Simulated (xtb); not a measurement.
**Si₂H₃ClOF₂: geometry relaxation (part 1 of 3)**

- system: Si₂H₃ClOF₂, SMILES F[Si](F)(Cl)O[SiH3]
- method: GFN2-xTB (xtb 6.7.1 later snapshot)

The geometry comes from this level: PBE0-D4/def2-TZVP.

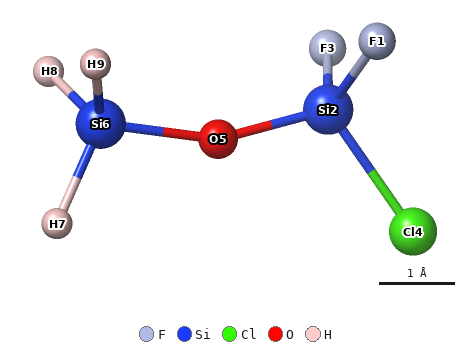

*The input geometry (ball-and-stick view, seen at a tilt; atoms are numbered from 1 in the order of the input).*

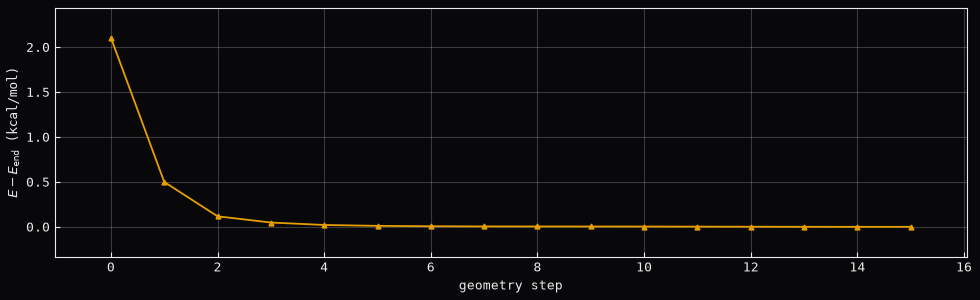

*Progress of the relaxation, step by step (steps are counted from 0).*

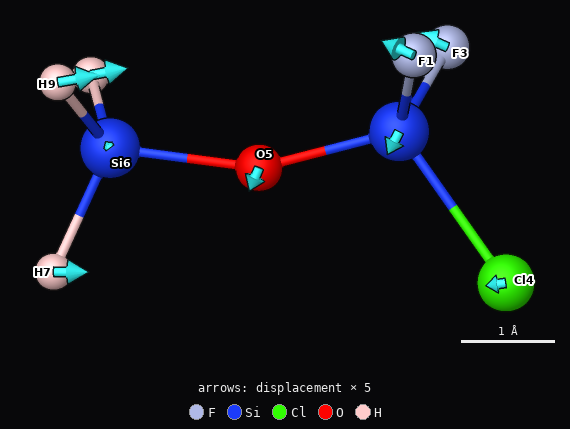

*The starting structure with the displacements as teal arrows, magnified 5 times (ball-and-stick view, seen at a tilt). The two geometries are laid on each other by the best rigid fit.*

The largest move after the best rigid fit is that of H9, 0.093 Å. By element the largest moves are H 0.093 Å, F 0.088 Å, Si 0.059 Å, O 0.059 Å, Cl 0.047 Å. Among the contacts that change: Si2–Cl4 2.011 → 1.963 Å, Si6–H7 1.480 → 1.459 Å, F1–Si2 1.574 → 1.592 Å. Among the angles that change: O5–Si6–H7 107.7° → 101.7°, F1–Si2–F3 107.0° → 102.0°, H7–Si6–H8 110.4° → 114.0°. The energy falls by 2.10 kcal/mol in 15 geometry steps. (Atoms are counted from 1 in the order of the input.)

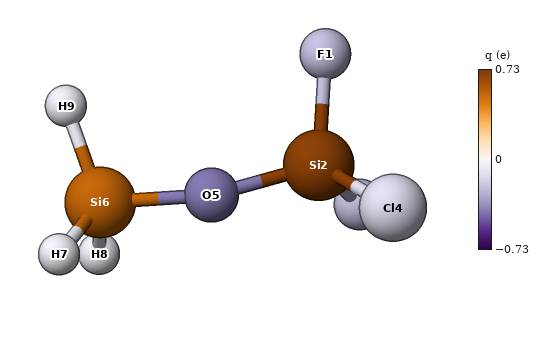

*Mulliken charges, as the colour of each atom (ball-and-stick view, seen at a tilt; atoms are numbered from 1 in the order of the input).*

By element: F −0.24, Si +0.53 to +0.69, Cl −0.13, O −0.42 and H −0.07 to −0.06 e.

The input and output of the run follow.

Input file (geom.xyz):
```
9

F     -2.04690    -1.35270     0.12870
Si    -0.91550    -0.87750    -0.85720
F     -0.05200    -2.14530    -1.21090
Cl    -1.76800    -0.17960    -2.53960
O     -0.01460     0.23710    -0.17490
Si     1.00230     0.91750     0.92450
H      1.26420     2.30930     0.49350
H      2.26480     0.14190     0.96140
H      0.35420     0.90290     2.25740
```

File .CHRG:
```
0
```

File .UHF:
```
0
```

Run as:
```bash
xtb geom.xyz --gfn2 -o vtight | tee run.log
```

Log:
```
* xtb version 6.7.1
   ID    Z sym.   atoms
    1    9 F      1, 3
    2   14 Si     2, 6
    3   17 Cl     4
    4    8 O      5
    5    1 H      7-9

           -------------------------------------------------
          |                Calculation Setup                |
           -------------------------------------------------

          program call               : xtb geom.xyz --gfn2 -o vtight
          coordinate file            : geom.xyz
          omp threads                :                     1

           -------------------------------------------------
          |                 G F N 2 - x T B                 |
           -------------------------------------------------

      * Hamiltonian:
        H0-scaling (s, p, d)           1.850000    2.230000    2.230000
        zeta-weighting                 0.500000
      * Dispersion:
        s8                             2.700000
        a1                             0.520000
        a2                             5.000000
        s9                             5.000000
      * Repulsion:
        kExp                           1.500000    1.000000
        rExp                           1.000000
      * Coulomb:
        alpha                          2.000000
        third order                    shell-resolved
        anisotropic                    true
        a3                             3.000000
        a5                             4.000000
        cn-shift                       1.200000
        cn-exp                         4.000000
        max-rad                        5.000000

          ...................................................
          :                      SETUP                      :
          :.................................................:
          :  # basis functions                  45          :
          :  # atomic orbitals                  42          :
          :  # shells                           18          :
          :  # electrons                        38          :
          :  max. iterations                   250          :
          :  Hamiltonian                  GFN2-xTB          :
          :  restarted?                      false          :
          :  GBSA solvation                  false          :
          :  PC potential                    false          :
          :  electronic temp.          300.0000000     K    :
          :  accuracy                    1.0000000          :
          :  -> integral cutoff          0.2500000E+02      :
          :  -> integral neglect         0.1000000E-07      :
          :  -> SCF convergence          0.1000000E-05 Eh   :
          :  -> wf. convergence          0.1000000E-03 e    :
          :  Broyden damping             0.4000000          :
          :  net charge                          0          :
          :  unpaired electrons                  0          :
          ...................................................

 iter      E             dE          RMSdq      gap      omega  full diag
   1    -23.3150461 -0.233150E+02  0.835E+00    7.02       0.0  T
   2    -23.4261554 -0.111109E+00  0.462E+00    5.93       1.0  T
   3    -23.4295891 -0.343364E-02  0.203E+00    6.19       1.0  T
   4    -23.4314840 -0.189489E-02  0.150E+00    6.15       1.0  T
   5    -23.4361749 -0.469092E-02  0.747E-01    6.20       1.0  T
   6    -23.4363314 -0.156552E-03  0.177E-01    6.24       1.0  T
   7    -23.4363354 -0.397868E-05  0.674E-02    6.24       1.0  T
   8    -23.4363438 -0.841684E-05  0.324E-02    6.25       1.0  T
   9    -23.4363473 -0.349083E-05  0.217E-02    6.24       1.5  T
  10    -23.4363486 -0.125677E-05  0.131E-02    6.24       2.5  T
  11    -23.4363489 -0.268553E-06  0.990E-03    6.25       3.4  T
  12    -23.4363492 -0.328280E-06  0.633E-03    6.24       5.3  T
  13    -23.4363493 -0.120656E-06  0.219E-03    6.25      15.2  T
  14    -23.4363493 -0.155793E-07  0.179E-04    6.25     186.6  T
  15    -23.4363493  0.275371E-10  0.164E-04    6.25     203.0  T

   *** convergence criteria satisfied after 15 iterations ***

         #    Occupation            Energy/Eh            Energy/eV
      -------------------------------------------------------------
         1        2.0000           -1.0651605             -28.9845
       ...           ...                  ...                  ...
        13        2.0000           -0.5226141             -14.2211
        14        2.0000           -0.5191399             -14.1265
        15        2.0000           -0.4843264             -13.1792
        16        2.0000           -0.4507047             -12.2643
        17        2.0000           -0.4504637             -12.2577
        18        2.0000           -0.4417651             -12.0210
        19        2.0000           -0.4414636             -12.0128 (HOMO)
        20                         -0.2119264              -5.7668 (LUMO)
        21                         -0.2003795              -5.4526
        22                         -0.1974091              -5.3718
        23                         -0.1488719              -4.0510
        24                         -0.1420569              -3.8656
       ...                                ...                  ...
        42                          1.0140100              27.5926
      -------------------------------------------------------------
                  HL-Gap            0.2295372 Eh            6.2460 eV
             Fermi-level           -0.3266950 Eh           -8.8898 eV

 SCC (total)                   0 d,  0 h,  0 min,  0.014 sec
 SCC setup                      ...        0 min,  0.000 sec (  0.805%)
 Dispersion                     ...        0 min,  0.000 sec (  0.318%)
 classical contributions        ...        0 min,  0.000 sec (  0.063%)
 integral evaluation            ...        0 min,  0.002 sec ( 11.897%)
 iterations                     ...        0 min,  0.008 sec ( 61.400%)
 molecular gradient             ...        0 min,  0.003 sec ( 24.709%)
 printout                       ...        0 min,  0.000 sec (  0.685%)

         :::::::::::::::::::::::::::::::::::::::::::::::::::::
         ::                     SUMMARY                     ::
         :::::::::::::::::::::::::::::::::::::::::::::::::::::
         :: total energy             -23.343820110299 Eh    ::
         :: gradient norm              0.041207636205 Eh/a0 ::
         :: HOMO-LUMO gap              6.246026307279 eV    ::
         ::.................................................::
         :: SCC energy               -23.436340641765 Eh    ::
         :: -> isotropic ES            0.075151665617 Eh    ::
         :: -> anisotropic ES         -0.003007937424 Eh    ::
         :: -> anisotropic XC         -0.004141391615 Eh    ::
         :: -> dispersion             -0.006961412860 Eh    ::
         :: repulsion energy           0.092520531466 Eh    ::
         :: add. restraining           0.000000000000 Eh    ::
         :: total charge               0.000000000000 e     ::
         :::::::::::::::::::::::::::::::::::::::::::::::::::::

      -----------------------------------------------------------
     |                   =====================                   |
     |                        A N C O P T                        |
     |                   =====================                   |
     |               Approximate Normal Coordinate               |
     |                Rational Function Optimizer                |
      -----------------------------------------------------------

          ...................................................
          :                      SETUP                      :
          :.................................................:
          :   optimization level         verytight          :
          :   max. optcycles                   200          :
          :   ANC micro-cycles                  20          :
          :   degrees of freedom                21          :
          :.................................................:
          :   RF solver                   davidson          :
          :   write xtbopt.log                true          :
          :   linear?                        false          :
          :   energy convergence         0.1000000E-06 Eh   :
          :   grad. convergence          0.2000000E-03 Eh/α :
          :   maximum RF displ.          1.0000000          :
          :   Hlow (freq-cutoff)         0.1000000E-01      :
          :   Hmax (freq-cutoff)         5.0000000          :
          :   S6 in model hess.         20.0000000          :
          ...................................................

generating ANC from exact Hessian ...
Using Lindh-Hessian (1995)
 Shifting diagonal of input Hessian by    1.0412428933282853E-002
 Lowest  eigenvalues of input Hessian
    0.010000    0.010256    0.000000    0.000000    0.000000    0.000000
    0.000000    0.000000    0.021734    0.029260    0.029382    0.031125
    0.045834    0.046398    0.053077    0.091408    0.168147    0.244103
 Highest eigenvalues
    0.573657    0.647962    0.896792    1.596234    2.094386    2.441651

........................................................................
.............................. CYCLE    1 ..............................
........................................................................

 iter      E             dE          RMSdq      gap      omega  full diag
   1    -23.4363493 -0.234363E+02  0.726E-05    6.25       0.0  T
   2    -23.4363493 -0.178204E-10  0.304E-05    6.25    1098.1  T
   3    -23.4363493 -0.445155E-11  0.235E-05    6.25    1417.4  T
     SCC iter.                  ...        0 min,  0.002 sec
     gradient                   ...        0 min,  0.003 sec
 * total energy  :   -23.3438201 Eh     change       -0.1256346E-09 Eh
   gradient norm :     0.0412080 Eh/α   predicted     0.0000000E+00 (-100.00%)
   displ. norm   :     0.2098355 α      lambda       -0.3812882E-02
   maximum displ.:     0.1423084 α      in ANC's #6, #7, #5, ...

........................................................................
.............................. CYCLE    2 ..............................
........................................................................

 iter      E             dE          RMSdq      gap      omega  full diag
   1    -23.4430831 -0.234431E+02  0.587E-01    6.19       0.0  T
   2    -23.4431513 -0.682372E-04  0.365E-01    6.20       1.0  T
   3    -23.4431596 -0.828736E-05  0.151E-01    6.22       1.0  T
   4    -23.4431562  0.346257E-05  0.587E-02    6.23       1.0  T
   5    -23.4431780 -0.218773E-04  0.361E-02    6.23       1.0  T
   6    -23.4431807 -0.268104E-05  0.203E-02    6.23       1.6  T
   7    -23.4431813 -0.586579E-06  0.158E-02    6.23       2.1  T
   8    -23.4431822 -0.944187E-06  0.307E-03    6.23      10.9  T
   9    -23.4431823 -0.454644E-08  0.154E-03    6.23      21.6  T
  10    -23.4431823 -0.118205E-08  0.316E-04    6.23     105.4  T
  11    -23.4431823 -0.539444E-10  0.180E-04    6.23     185.5  T
     SCC iter.                  ...        0 min,  0.006 sec
     gradient                   ...        0 min,  0.003 sec
 * total energy  :   -23.3463772 Eh     change       -0.2557074E-02 Eh
   gradient norm :     0.0197612 Eh/α   predicted    -0.1990385E-02 ( -22.16%)
   displ. norm   :     0.1328914 α      lambda       -0.1018997E-02
   maximum displ.:     0.0883641 α      in ANC's #6, #7, #5, ...

........................................................................
.............................. CYCLE    3 ..............................
........................................................................

 iter      E             dE          RMSdq      gap      omega  full diag
   1    -23.4452602 -0.234453E+02  0.396E-01    6.18       0.0  T
   2    -23.4452875 -0.273179E-04  0.240E-01    6.19       1.0  T
   3    -23.4452855  0.204334E-05  0.955E-02    6.20       1.0  T
   4    -23.4452840  0.142989E-05  0.387E-02    6.20       1.0  T
   5    -23.4452942 -0.101453E-04  0.127E-02    6.20       2.6  T
   6    -23.4452943 -0.107660E-06  0.418E-03    6.20       8.0  T
   7    -23.4452943 -0.140274E-07  0.303E-03    6.20      11.0  T
   8    -23.4452943 -0.178551E-07  0.186E-03    6.20      17.9  T
   9    -23.4452943 -0.119440E-07  0.622E-04    6.20      53.5  T
  10    -23.4452943 -0.972509E-09  0.295E-04    6.20     113.0  T
     SCC iter.                  ...        0 min,  0.005 sec
     gradient                   ...        0 min,  0.003 sec
 * total energy  :   -23.3469869 Eh     change       -0.6097407E-03 Eh
   gradient norm :     0.0075408 Eh/α   predicted    -0.5184950E-03 ( -14.96%)
   displ. norm   :     0.0473757 α      lambda       -0.1638758E-03
   maximum displ.:     0.0317753 α      in ANC's #10, #6, #11, ...

........................................................................
.............................. CYCLE    4 ..............................
........................................................................
```

The xtb run behind this (9 atoms in its input) took 0.19 s on one thread of Arm Neoverse N1. The host was shared with other jobs, which can slow a run.
